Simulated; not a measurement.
# CsCaBr3: one candidate structure, part 3 of 4

Where does CsCaBr3 go from the start given, calcite type (R-3c, No. 167)?

DFT PBE, scalar-relativistic, plane waves, PAW. Earlier steps stand in the parts before.

## 4. Full relaxation

input.yaml reads:

```yaml
crystal:
  lattice:
    - [4.3030227934, 2.4843513681, 8.2481943886]
    - [-4.3030227934, 2.4843513681, 8.2481943886]
    - [0.0, -4.9687027362, 8.2481943886]
  atoms:
    - { symbol: Cs, position: [0.5, 0.5, 0.5] }
    - { symbol: Cs, position: [0.0, 0.0, 0.0] }
    - { symbol: Ca, position: [0.75, 0.75, 0.75] }
    - { symbol: Ca, position: [0.25, 0.25, 0.25] }
    - { symbol: Br, position: [0.0643529429, 0.4356470571, 0.75] }
    - { symbol: Br, position: [0.75, 0.0643529429, 0.4356470571] }
    - { symbol: Br, position: [0.4356470571, 0.75, 0.0643529429] }
    - { symbol: Br, position: [0.9356470571, 0.5643529429, 0.25] }
    - { symbol: Br, position: [0.25, 0.9356470571, 0.5643529429] }
    - { symbol: Br, position: [0.5643529429, 0.25, 0.9356470571] }
basis:
  ecutwfc: 420
kpoints:
  mp_grid: { grid: [3, 3, 3] }
hamiltonian:
  xc: pbe
scf:
  occupations: { method: gaussian, width: 0.02 }
output:
  forces: true
  stress: true
  eigenvalues: true
relax:
  adjacent_minimum: "off"
  f_tol: 0.01
  max_steps: 80
  cell: { stress_tol: 0.05 }
```

Command:

```bash
> dft run input.yaml --threads 1 --pin off --max-ram 2560MiB --backend cpu --events-out ev --progress --plain --runs-dir out
```

Output:

```text
Warning: RAYON_NUM_THREADS=1 ignored (pool sized by the plan → 1); use --threads N
[... 10 set-up lines as earlier in the session ...]
Crystal: 10 atoms, lattice volume = 529.050 Å³
Basis set: ecut = 420 eV, 10299 PW (Γ), exchange–correlation on 144×144×144 points (8 copies of the dense FFT grid, shifted against one another)
Bands: 50, of which v1, the nominal top of the filled ones, is band 40 counted from 1 (39 counted from 0)
[... 1 set-up line as earlier in the session ...]
Space group: R-3c (ITA 167), of the structure as read, at distance tolerance 8.1e-5 Å
k-points: 6 of 27
[... 10 set-up lines as earlier in the session ...]
SCF iter   1: F=—  HF=-31692.221159 eV  |F-HF|=—  |Δ(HF+E_count)|=         —  Δρ=1.20e-3  dr2=3.77e-2  ethr=1.77e-3  ⟨swp⟩=11.0  Hψ=1717  notcnv=0
preconditioner: auto → Resta (q_TF=auto, 1.991 Å⁻¹)  ε∞=2.7  [insulator: Δε(μ)=4.007 eV  Ē_g=9.506 eV  σ=0.020 eV  W_gap=1.00  n_scr=70 (ndim 8)  ℏωp=12.5 eV  f_vac=0.231  D(μ)=0.00/eV (n_scr^D=0)  ε∞_Penn≈2.7]
SCF iter   2: F=—  HF=-31692.221291 eV  |F-HF|=—  |Δ(HF+E_count)|=   1.31e-4  Δρ=5.58e-4  dr2=3.04e-3  ethr=4.72e-5  ⟨swp⟩=4.0  Hψ=583  notcnv=0  defer=22
SCF iter   3: F=—  HF=-31692.221840 eV  |F-HF|=—  |Δ(HF+E_count)|=   5.49e-4  Δρ=2.85e-4  dr2=9.89e-4  ethr=3.81e-6  ⟨swp⟩=2.3  Hψ=464  notcnv=0  defer=22
SCF iter   4: F=—  HF=-31692.222560 eV  |F-HF|=—  |Δ(HF+E_count)|=   7.20e-4  Δρ=6.32e-5  dr2=6.24e-5  ethr=1.24e-6  ⟨swp⟩=2.0  Hψ=448  notcnv=0  defer=22
SCF iter   5: F=—  HF=-31692.222731 eV  |F-HF|=—  |Δ(HF+E_count)|=   1.71e-4  Δρ=1.68e-5  dr2=2.99e-6  ethr=7.80e-8  ⟨swp⟩=2.0  Hψ=409  notcnv=0  defer=22
SCF iter   6: F=-31692.222733 eV  HF=-31692.222733 eV  |F-HF|=1.07e-7  |Δ(HF+E_count)|=   2.19e-6  Δρ=2.51e-6  dr2=3.89e-8  ethr=1.25e-10  ⟨swp⟩=13.5  Hψ=1985  notcnv=0
SCF 1 converged in 6 iterations: F = -31692.222733 eV  dr2 = 3.89e-8
relax step   1: F+E_penalty+E_count = -31692.22273317 eV  Δ(F+E_penalty+E_count) = +0.000e0 eV  max|allowed force component| = 3.333e-3 eV/Å  Δτ_max = 0.0000 Å  P = +0.210 GPa  Ω = 529.050 Å³  (6 SCF iters, dr2 threshold 1.00e-7 eV, accepted)
Crystal: 10 atoms, lattice volume = 534.385 Å³
Basis set: ecut = 420 eV, 10419 PW (Γ), exchange–correlation on 144×144×144 points (8 copies of the dense FFT grid, shifted against one another)
[... 2 set-up lines as earlier in the session ...]
iter 1 solved again at ethr=1.72e-6 eV; its pass at ethr=3.10e-3 eV (dr2=1.38e-3 eV) is discarded
SCF iter   1: F=—  HF=-31692.232629 eV  |F-HF|=—  |Δ(HF+E_count)|=         —  Δρ=3.88e-4  dr2=1.35e-3  ethr=1.72e-6  ⟨swp⟩=3.5  Hψ=1555  notcnv=0
preconditioner: auto → Resta (q_TF=auto, 1.988 Å⁻¹)  ε∞=2.7  [insulator: Δε(μ)=3.973 eV  Ē_g=9.427 eV  σ=0.020 eV  W_gap=1.00  n_scr=70 (ndim 8)  ℏωp=12.4 eV  f_vac=0.233  D(μ)=0.00/eV (n_scr^D=0)  ε∞_Penn≈2.7]
SCF iter   2: F=—  HF=-31692.232321 eV  |F-HF|=—  |Δ(HF+E_count)|=   3.09e-4  Δρ=1.79e-4  dr2=2.75e-4  ethr=1.68e-6  ⟨swp⟩=2.5  Hψ=483  notcnv=0
SCF iter   3: F=—  HF=-31692.232292 eV  |F-HF|=—  |Δ(HF+E_count)|=   2.84e-5  Δρ=5.06e-5  dr2=3.47e-5  ethr=3.43e-7  ⟨swp⟩=2.7  Hψ=519  notcnv=0
SCF iter   4: F=—  HF=-31692.232442 eV  |F-HF|=—  |Δ(HF+E_count)|=   1.49e-4  Δρ=1.03e-5  dr2=1.46e-6  ethr=4.34e-8  ⟨swp⟩=2.0  Hψ=430  notcnv=0
SCF iter   5: F=-31692.232443 eV  HF=-31692.232443 eV  |F-HF|=1.36e-7  |Δ(HF+E_count)|=   1.09e-6  Δρ=3.81e-6  dr2=7.92e-8  ethr=2.84e-10  ⟨swp⟩=9.7  Hψ=1662  notcnv=0
SCF 2 converged in 5 iterations: F = -31692.232443 eV  dr2 = 7.92e-8
relax step   2: F+E_penalty+E_count = -31692.23244286 eV  Δ(F+E_penalty+E_count) = -9.710e-3 eV  max|allowed force component| = 5.475e-3 eV/Å  Δτ_max = 0.0131 Å  P = +0.102 GPa  Ω = 534.385 Å³  energy of the carried Pulay correction = -1.521e-4 eV  (5 SCF iters, dr2 threshold 2.27e-7 eV, accepted)
Crystal: 10 atoms, lattice volume = 541.562 Å³
Basis set: ecut = 420 eV, 10581 PW (Γ), exchange–correlation on 144×144×144 points (8 copies of the dense FFT grid, shifted against one another)
iter 1 solved again at ethr=4.04e-6 eV; its pass at ethr=3.10e-3 eV (dr2=3.23e-3 eV) is discarded
SCF iter   1: F=—  HF=-31692.240167 eV  |F-HF|=—  |Δ(HF+E_count)|=         —  Δρ=7.13e-4  dr2=3.15e-3  ethr=4.04e-6  ⟨swp⟩=3.2  Hψ=1654  notcnv=0
preconditioner: auto → Resta (q_TF=auto, 1.984 Å⁻¹)  ε∞=2.7  [insulator: Δε(μ)=3.934 eV  Ē_g=9.413 eV  σ=0.020 eV  W_gap=1.00  n_scr=70 (ndim 8)  ℏωp=12.4 eV  f_vac=0.236  D(μ)=0.00/eV (n_scr^D=0)  ε∞_Penn≈2.7]
SCF iter   2: F=—  HF=-31692.239811 eV  |F-HF|=—  |Δ(HF+E_count)|=   3.57e-4  Δρ=3.43e-4  dr2=7.71e-4  ethr=3.93e-6  ⟨swp⟩=2.0  Hψ=453  notcnv=0
SCF iter   3: F=—  HF=-31692.239921 eV  |F-HF|=—  |Δ(HF+E_count)|=   1.10e-4  Δρ=7.82e-5  dr2=6.50e-5  ethr=9.63e-7  ⟨swp⟩=2.0  Hψ=469  notcnv=0
SCF iter   4: F=—  HF=-31692.240090 eV  |F-HF|=—  |Δ(HF+E_count)|=   1.70e-4  Δρ=1.74e-5  dr2=4.23e-6  ethr=8.12e-8  ⟨swp⟩=2.3  Hψ=473  notcnv=0
SCF iter   5: F=—  HF=-31692.240094 eV  |F-HF|=—  |Δ(HF+E_count)|=   3.77e-6  Δρ=6.27e-6  dr2=2.58e-7  ethr=5.28e-9  ⟨swp⟩=2.0  Hψ=468  notcnv=0
SCF iter   6: F=-31692.240095 eV  HF=-31692.240095 eV  |F-HF|=1.42e-8  |Δ(HF+E_count)|=   4.07e-7  Δρ=1.50e-6  dr2=2.07e-8  ethr=8.34e-11  ⟨swp⟩=9.2  Hψ=1538  notcnv=0
SCF 3 converged in 6 iterations: F = -31692.240095 eV  dr2 = 2.07e-8
relax step   3: F+E_penalty+E_count = -31692.24009468 eV  Δ(F+E_penalty+E_count) = -7.652e-3 eV  max|allowed force component| = 1.846e-3 eV/Å  Δτ_max = 0.0277 Å  P = -0.028 GPa  Ω = 541.562 Å³  energy of the carried Pulay correction = -3.567e-4 eV  (6 SCF iters, dr2 threshold 6.67e-8 eV, accepted)
Crystal: 10 atoms, lattice volume = 534.008 Å³
iter 1 solved again at ethr=3.01e-6 eV; its pass at ethr=3.10e-3 eV (dr2=2.41e-3 eV) is discarded
SCF iter   1: F=—  HF=-31692.242045 eV  |F-HF|=—  |Δ(HF+E_count)|=         —  Δρ=4.80e-4  dr2=2.35e-3  ethr=3.01e-6  ⟨swp⟩=3.0  Hψ=1659  notcnv=0
preconditioner: auto → Resta (q_TF=auto, 1.988 Å⁻¹)  ε∞=2.8  [insulator: Δε(μ)=3.882 eV  Ē_g=9.390 eV  σ=0.020 eV  W_gap=1.00  n_scr=64 (ndim 8)  ℏωp=12.4 eV  f_vac=0.221  D(μ)=0.00/eV (n_scr^D=0)  ε∞_Penn≈2.8]
SCF iter   2: F=—  HF=-31692.242203 eV  |F-HF|=—  |Δ(HF+E_count)|=   1.58e-4  Δρ=2.55e-4  dr2=6.19e-4  ethr=2.93e-6  ⟨swp⟩=2.0  Hψ=468  notcnv=0
SCF iter   3: F=—  HF=-31692.242644 eV  |F-HF|=—  |Δ(HF+E_count)|=   4.41e-4  Δρ=6.80e-5  dr2=5.85e-5  ethr=7.73e-7  ⟨swp⟩=2.2  Hψ=489  notcnv=0
SCF iter   4: F=—  HF=-31692.242758 eV  |F-HF|=—  |Δ(HF+E_count)|=   1.14e-4  Δρ=1.64e-5  dr2=3.99e-6  ethr=7.32e-8  ⟨swp⟩=2.0  Hψ=560  notcnv=0
SCF iter   5: F=—  HF=-31692.242910 eV  |F-HF|=—  |Δ(HF+E_count)|=   1.51e-4  Δρ=3.81e-6  dr2=1.77e-7  ethr=4.98e-9  ⟨swp⟩=2.0  Hψ=442  notcnv=0
SCF iter   6: F=-31692.242910 eV  HF=-31692.242910 eV  |F-HF|=5.96e-9  |Δ(HF+E_count)|=   3.68e-7  Δρ=1.00e-6  dr2=9.05e-9  ethr=1.69e-11  ⟨swp⟩=7.5  Hψ=1613  notcnv=0
SCF 4 converged in 6 iterations: F = -31692.242910 eV  dr2 = 9.05e-9
relax step   4: F+E_penalty+E_count = -31692.24290992 eV  Δ(F+E_penalty+E_count) = -2.815e-3 eV  max|allowed force component| = 6.498e-3 eV/Å  Δτ_max = 0.0037 Å  P = +0.004 GPa  Ω = 534.008 Å³  energy of the carried Pulay correction = -1.521e-4 eV  (6 SCF iters, dr2 threshold 1.35e-8 eV, accepted)
Crystal: 10 atoms, lattice volume = 532.933 Å³
Basis set: ecut = 420 eV, 10467 PW (Γ), exchange–correlation on 144×144×144 points (8 copies of the dense FFT grid, shifted against one another)
iter 1 solved again at ethr=4.76e-7 eV; its pass at ethr=3.10e-3 eV (dr2=3.81e-4 eV) is discarded
SCF iter   1: F=—  HF=-31692.242973 eV  |F-HF|=—  |Δ(HF+E_count)|=         —  Δρ=2.52e-4  dr2=3.86e-4  ethr=4.76e-7  ⟨swp⟩=3.0  Hψ=1571  notcnv=0
preconditioner: auto → Resta (q_TF=auto, 1.989 Å⁻¹)  ε∞=2.8  [insulator: Δε(μ)=3.892 eV  Ē_g=9.406 eV  σ=0.020 eV  W_gap=1.00  n_scr=64 (ndim 8)  ℏωp=12.5 eV  f_vac=0.222  D(μ)=0.00/eV (n_scr^D=0)  ε∞_Penn≈2.8]
SCF iter   2: F=—  HF=-31692.243032 eV  |F-HF|=—  |Δ(HF+E_count)|=   5.98e-5  Δρ=1.29e-4  dr2=9.73e-5  ethr=4.76e-7  ⟨swp⟩=2.2  Hψ=382  notcnv=0
SCF iter   3: F=—  HF=-31692.243115 eV  |F-HF|=—  |Δ(HF+E_count)|=   8.25e-5  Δρ=2.21e-5  dr2=5.17e-6  ethr=1.22e-7  ⟨swp⟩=2.2  Hψ=447  notcnv=0
SCF iter   4: F=—  HF=-31692.243280 eV  |F-HF|=—  |Δ(HF+E_count)|=   1.65e-4  Δρ=6.05e-6  dr2=4.84e-7  ethr=6.46e-9  ⟨swp⟩=2.0  Hψ=498  notcnv=0
SCF iter   5: F=—  HF=-31692.243281 eV  |F-HF|=—  |Δ(HF+E_count)|=   1.31e-6  Δρ=1.89e-6  dr2=4.91e-8  ethr=6.05e-10  ⟨swp⟩=2.0  Hψ=442  notcnv=0
SCF iter   6: F=—  HF=-31692.243281 eV  |F-HF|=—  |Δ(HF+E_count)|=   1.12e-7  Δρ=4.40e-7  dr2=1.47e-9  ethr=6.14e-11  ⟨swp⟩=2.0  Hψ=460  notcnv=0
SCF iter   7: F=-31692.243281 eV  HF=-31692.243281 eV  |F-HF|=2.18e-11  |Δ(HF+E_count)|=   1.45e-9  Δρ=8.70e-8  dr2=5.34e-11  ethr=1.00e-12  ⟨swp⟩=7.2  Hψ=1626  notcnv=0
SCF 5 converged in 7 iterations: F = -31692.243281 eV  dr2 = 5.34e-11
relax step   5: F+E_penalty+E_count = -31692.24328142 eV  Δ(F+E_penalty+E_count) = -3.715e-4 eV  max|allowed force component| = 1.504e-3 eV/Å  Δτ_max = 0.0077 Å  P = +0.002 GPa  Ω = 532.933 Å³  energy of the carried Pulay correction = -1.245e-4 eV  (7 SCF iters, accepted)
Basis set: ecut = 420 eV, 10467 PW (Γ), exchange–correlation on 128×128×128 points (8 copies of the dense FFT grid, shifted against one another)
[... 1 set-up line as earlier in the session ...]
iter 1 solved again at ethr=5.95e-6 eV; its pass at ethr=3.10e-3 eV (dr2=4.76e-3 eV) is discarded
SCF iter   1: F=—  HF=-31692.243501 eV  |F-HF|=—  |Δ(HF+E_count)|=         —  Δρ=1.79e-5  dr2=1.84e-7  ethr=5.95e-6  ⟨swp⟩=4.8  Hψ=2543  notcnv=0
eigensolver tolerance schedule: the retry pair's looser diagonalisation over-reported the residual by 25898.62 of it (diagonalisation noise at an unbounded share of the residual, at the tolerance the schedule requests for it); recorded, not acted on — ethr = c·dr2/N_el stays at c = 1.0e-1
preconditioner: auto → Resta (q_TF=auto, 1.989 Å⁻¹)  ε∞=2.8  [insulator: Δε(μ)=3.904 eV  Ē_g=9.418 eV  σ=0.020 eV  W_gap=1.00  n_scr=64 (ndim 8)  ℏωp=12.5 eV  f_vac=0.221  D(μ)=0.00/eV (n_scr^D=0)  ε∞_Penn≈2.8]
SCF iter   2: F=—  HF=-31692.243329 eV  |F-HF|=—  |Δ(HF+E_count)|=   1.72e-4  Δρ=9.47e-6  dr2=5.49e-8  ethr=2.30e-10  ⟨swp⟩=3.8  Hψ=816  notcnv=0
SCF iter   3: F=—  HF=-31692.243331 eV  |F-HF|=—  |Δ(HF+E_count)|=   2.02e-6  Δρ=1.31e-6  dr2=3.74e-9  ethr=6.86e-11  ⟨swp⟩=2.0  Hψ=480  notcnv=0
SCF iter   4: F=—  HF=-31692.243331 eV  |F-HF|=—  |Δ(HF+E_count)|=   2.36e-8  Δρ=3.85e-7  dr2=4.61e-10  ethr=4.67e-12  ⟨swp⟩=2.2  Hψ=478  notcnv=0
SCF iter   5: F=-31692.243331 eV  HF=-31692.243331 eV  |F-HF|=1.09e-11  |Δ(HF+E_count)|=  1.46e-11  Δρ=1.58e-7  dr2=7.08e-11  ethr=1.00e-12  ⟨swp⟩=8.0  Hψ=1359  notcnv=0
SCF 6 converged in 5 iterations: F = -31692.243331 eV  dr2 = 7.08e-11
relax step   6: F+E_penalty+E_count = -31692.24333073 eV  Δ(F+E_penalty+E_count) = -4.931e-5 eV  max|allowed force component| = 1.506e-3 eV/Å  Δτ_max = 0.0000 Å  P = +0.001 GPa  Ω = 532.933 Å³  stress off target by 1.47e-3 GPa  SCF on the basis re-selected at this cell (its energy is not comparable with the rows above)  (5 SCF iters)
basis re-selected at this cell: Δ(F+E_penalty+E_count) = -4.931e-5 eV, ΔP = -0.000 GPa vs the last step (what re-selecting the basis moved, of the pressure what is left beyond the Pulay correction that the steps carried, after the strain that the cell walked since its last selection, with what the two solves' SCF thresholds leave and, on support functions, any second-order correction that the steps lacked; it is no measure of the basis error at this ecutwfc). The dense FFT grid was sized anew with the basis: this SCF ran on 64×64×64 points, the steps before it on 72×72×72, so part of this shift can come from that change (see relax.cell in the input reference). This SCF's stress stands 1.47e-3 GPa from its target on what of the cell is left free (relax.cell.stress_tol is 5.00e-2 GPa) and its largest allowed force component is 1.51e-3 eV/Å (relax.f_tol is 1.00e-2 eV/Å): within both
SCF converged after 5 iterations
Free energy (F): -31692.243331 eV
Harris-Foulkes:  -31692.243331 eV  (|F-HF|=1.09e-11)
Internal energy: -31692.243331 eV  (E = F + TS)
E sigma→0 (E₀):  -31692.243331 eV
Fermi energy:    1.442878 eV
--- Per-component energies (eV) ---
  E_band       = -760.298225
  E_kinetic    = 1640.770529
  E_local      = -4667.607466  (includes V_loc(G=0)·N_el)
  E_nonlocal   = 608.741354
  E_hartree    = 1558.113630
  E_xc         = -2212.096939
  E_vxc        = -1218.622180  (∫ρ·V_xc dr)
  E_paw        = -25329.620188  (= ΣΔE_a)
  E_vpaw       = -239.807876  (= ΣTr[D̂ρ^β])
  E_aug_tail   = -0.000016  (compensation charges beyond the density's cutoff)
  E_ewald      = -3290.544234
  E_smearing   = -0.000000  (= −TS)
  E_closure    = -0.000000  (closes the sum)
  Σ components = -31692.243331   (vs F -31692.243331, Δ=0.00e0)
--- Forces (eV/Å), atoms counted from 1 ---
  atom   1  Cs     0.00000000     0.00000000     0.00000000
  atom   2  Cs     0.00000000     0.00000000     0.00000000
  atom   3  Ca    -0.00000000    -0.00000000     0.00000000
  atom   4  Ca     0.00000000     0.00000000    -0.00000000
  atom   5  Br     0.00150607     0.00000000    -0.00000000
  atom   6  Br    -0.00075304     0.00130430     0.00000000
  atom   7  Br    -0.00075304    -0.00130430     0.00000000
  atom   8  Br    -0.00150607     0.00000000     0.00000000
  atom   9  Br     0.00075304    -0.00130430    -0.00000000
  atom  10  Br     0.00075304     0.00130430    -0.00000000
  max |Σ_I F_I| component: 1.81e-19 eV/Å
--- Stress (GPa, compression-positive) ---
        0.001469      -0.000000      -0.000000
       -0.000000       0.001469       0.000000
       -0.000000       0.000000       0.001233
  P = ⅓ Tr σ = 0.0014 GPa (0.014 kbar)
--- Band table (eV; the first three rows and the last of 6) ---
  k-point 0: bands = ["-39.9396", "-39.9396", "-21.0689", "-21.0688", "-20.9154", "-20.9154", "-20.9152", "-20.9152", "-19.7243", "-19.7218", "-12.8357", "-12.8103", "-12.7470", "-12.7470", "-12.7433", "-12.7433", "-6.6220", "-6.6220", "-6.6204", "-6.5652", "-6.5280", "-6.5280", "-1.6927", "-1.6251", "-1.3391", "-1.3391", "-1.2783", "-1.1997", "-1.1997", "-1.0798", "-1.0798", "-0.9463", "-0.9463", "-0.9209", "-0.8775", "-0.8775", "-0.6961", "-0.6223", "-0.6223", "-0.5091", "3.3948", "4.4864", "4.8925", "4.8925", "4.9416", "4.9416", "5.2657", "5.2657", "5.2979", "5.2979"]
  k-point 1: bands = ["-39.9396", "-39.9396", "-21.0688", "-21.0688", "-20.9154", "-20.9154", "-20.9153", "-20.9153", "-19.7236", "-19.7224", "-12.8317", "-12.8127", "-12.7499", "-12.7468", "-12.7445", "-12.7412", "-6.6067", "-6.5985", "-6.5979", "-6.5786", "-6.5521", "-6.5509", "-1.7332", "-1.6613", "-1.3160", "-1.2881", "-1.2601", "-1.2549", "-1.1617", "-1.0685", "-1.0634", "-0.9577", "-0.9504", "-0.9227", "-0.8852", "-0.7586", "-0.7572", "-0.7065", "-0.5946", "-0.5481", "3.8186", "4.3196", "4.9082", "4.9470", "4.9890", "5.0076", "5.1708", "5.1860", "5.3079", "5.3736"]
  k-point 2: bands = ["-39.9396", "-39.9396", "-21.0688", "-21.0688", "-20.9154", "-20.9153", "-20.9153", "-20.9152", "-19.7236", "-19.7224", "-12.8341", "-12.8087", "-12.7562", "-12.7484", "-12.7443", "-12.7349", "-6.6205", "-6.6180", "-6.5985", "-6.5639", "-6.5499", "-6.5321", "-1.7576", "-1.6363", "-1.3208", "-1.2971", "-1.2382", "-1.2186", "-1.1735", "-1.0768", "-1.0558", "-0.9861", "-0.9641", "-0.9239", "-0.8714", "-0.7459", "-0.7390", "-0.6706", "-0.6582", "-0.5786", "3.9326", "4.3906", "4.8470", "4.9463", "5.0068", "5.0481", "5.1412", "5.1750", "5.2863", "5.3535"]
  k-point 5: bands = ["-39.9396", "-39.9396", "-21.0688", "-21.0688", "-20.9154", "-20.9154", "-20.9153", "-20.9152", "-19.7230", "-19.7230", "-12.8254", "-12.8193", "-12.7551", "-12.7479", "-12.7431", "-12.7360", "-6.6172", "-6.6045", "-6.5946", "-6.5688", "-6.5555", "-6.5420", "-1.7245", "-1.6738", "-1.3090", "-1.3084", "-1.2844", "-1.2032", "-1.0983", "-1.0723", "-1.0289", "-0.9991", "-0.9353", "-0.8740", "-0.8373", "-0.8195", "-0.7304", "-0.7252", "-0.6751", "-0.6465", "4.2402", "4.2760", "4.8840", "4.9332", "5.0097", "5.0481", "5.1826", "5.1831", "5.2713", "5.2845"]
--- Relaxed structure (5 steps of the walk, 5 accepted, 1 SCFs on fresh bases) ---
  F+E_penalty+E_count = -31692.24333073 eV   max|allowed force component| = 1.506e-3 eV/Å   (the final SCF, on the basis selected at the relaxed cell)
  cell:  # Å, volume = 532.9330 Å³
    - [4.400760103037398, 2.5407800301276073, 7.943768774283042]
    - [-4.400760103037398, 2.5407800301276073, 7.943768774283042]
    - [2.158838485004435e-34, -5.081560060255214, 7.943768774283042]
  atoms:
    - { symbol: Cs, position: [0.5, 0.5, 0.5] }
    - { symbol: Cs, position: [-3.0653323478134744e-20, -5.0810356792448694e-20, 8.146368027058347e-20] }
    - { symbol: Ca, position: [0.7499999999999999, 0.7499999999999999, 0.7499999999999999] }
    - { symbol: Ca, position: [0.25, 0.25, 0.25] }
    - { symbol: Br, position: [0.0582812041261187, 0.44171879587388135, 0.7499999999999999] }
    - { symbol: Br, position: [0.7499999999999999, 0.0582812041261187, 0.4417187958738813] }
    - { symbol: Br, position: [0.4417187958738813, 0.7499999999999999, 0.0582812041261187] }
    - { symbol: Br, position: [0.9417187958738812, 0.5582812041261186, 0.25000000000000006] }
    - { symbol: Br, position: [0.25, 0.9417187958738812, 0.5582812041261187] }
    - { symbol: Br, position: [0.5582812041261187, 0.25, 0.9417187958738813] }
```

Run time: 2.5 min. Hardware: 1 thread of Arm Neoverse N1, shared host; peak memory 0.79 GiB.

Step by step:

| step | E - E(step 1) (eV/cell) | largest force component (eV/Å) | pressure (GPa) | volume (Å³) |
| --- | --- | --- | --- | --- |
| 1 | 0.0000 | 0.0033 | 0.21 | 529.05 |
| 2 | -0.0097 | 0.0055 | 0.10 | 534.39 |
| 3 | -0.0174 | 0.0018 | -0.03 | 541.56 |
| 4 | -0.0202 | 0.0065 | 0.00 | 534.01 |
| 5 | -0.0205 | 0.0015 | 0.00 | 532.93 |
| 6 | -0.0206 | 0.0015 | 0.00 | 532.93 |

Step 1 is the start. Step 6 repeats the geometry before it on a plane-wave basis chosen anew for that cell, so its energy need not be comparable with the rows above.

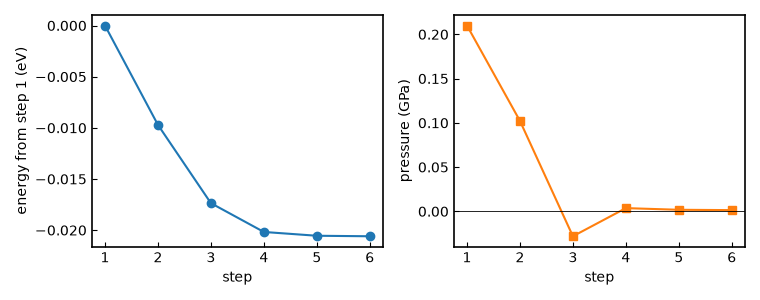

Energy and pressure along the relaxation.

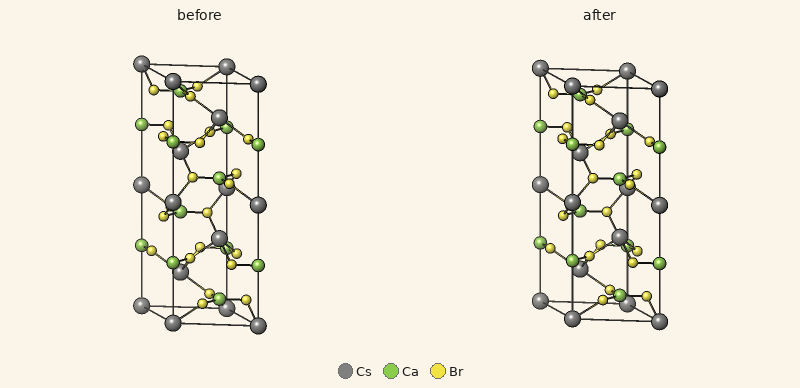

Before and after, at one scale.

Lengths and angles in the start's conventional setting:

|  | before | after | change |
| --- | --- | --- | --- |
| a (Å) | 8.606 | 8.802 | +2.3 % |
| b (Å) | 8.606 | 8.802 | +2.3 % |
| c (Å) | 24.745 | 23.831 | -3.7 % |
| volume (Å³/atom) | 52.91 | 53.29 | +0.7 % |
| shortest distance (Å) | 2.705 | 2.713 | +0.3 % |
| space group (0.01 Å) | R-3c | R-3c | same |

Forces and stress were held to the start's 12 operations: a distortion of lower symmetry was not tested.

(Part 3 of 4 ends here.)
